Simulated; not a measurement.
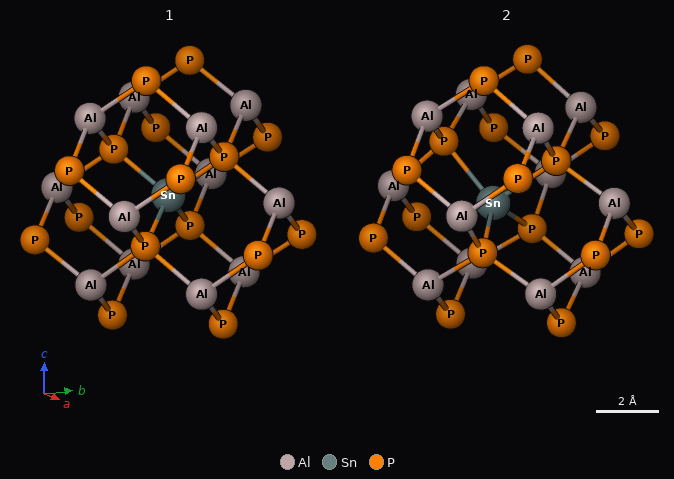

Two geometries of a defect cell of composition Al₃₁SnP₃₂ (cell charge −1), drawn at one scale. One is the start of a relaxation, the other its converged end. Style: ball-and-stick. Shown: the atoms within 5.0 Å of the atom that moves most (axes of the cell of the calculation (origin shifted)), slightly off an axis.

All numbers below come from an electronic-structure code, DFT, PBEsol, PAW, plane waves. Set-up: plane-wave cutoff 420 eV; k-point mesh 1 × 1 × 1; mesh shifted by (0.25, 0.25, 0.25); no spin polarisation; atoms relaxed in a fixed cell; force threshold 0.03 eV/Å; at most 80 steps.

**Which geometry has the lower energy?**

Structure 2 is the relaxed one. The atom that moves furthest is the Sn atom (0.50 Å along [−1 −1 −1]). Largest moves by element: Sn 0.50 Å, P 0.35 Å, Al 0.13 Å. The lattice vectors keep their values. Among the contacts that change: P–Sn 2.401 → 2.689 Å, P–Sn 2.344 → 2.568 Å, Al–P 2.431 → 2.318 Å, Al–P 2.388 → 2.318 Å. Among the angles between lasting bonds that change: Al–P–Sn 110.7° → 89.8°, Al–P–Sn 108.6° → 89.7°, P–Sn–P 110.1° → 96.5°. The energy falls by 1.186 eV per cell of the calculation in 7 geometry steps. Largest force component: 1.5 eV/Å at the start, 0.022 eV/Å at the end. The run took 4.4 s on 1 × NVIDIA GB200 with 8 threads of Arm Neoverse-V2, peak memory 1.8 GiB.

Limits of the set-up: the cell is charged, on a uniform background, and energies carry no finite-size correction.
